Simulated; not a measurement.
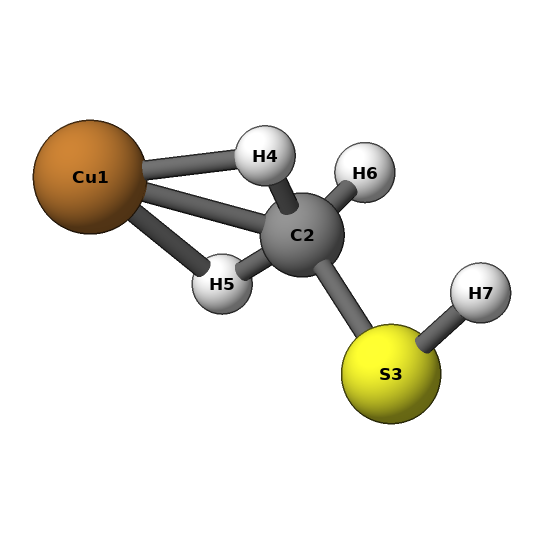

The questions are on Mulliken charges. The species has charge +1 and is a spin singlet. Computed geometry: PBE-D4/def2-SVP optimisation. No frequency run is at hand to confirm it as a minimum. Properties computed with RKS PBE-D4/def2-SVP.

List the Mulliken charges.

```
atom  value (e)
 Cu1       0.61
  C2      −0.24
  S3       0.06
  H4       0.14
  H5       0.14
  H6       0.17
  H7       0.13
```

Mulliken values depend strongly on the basis set and can even reverse the polarity of a bond.

The run behind this (7 atoms in its input) took 4.6 s of wall time on 4 threads of AMD EPYC 9R45. The host was shared with other jobs. The program was a development build.
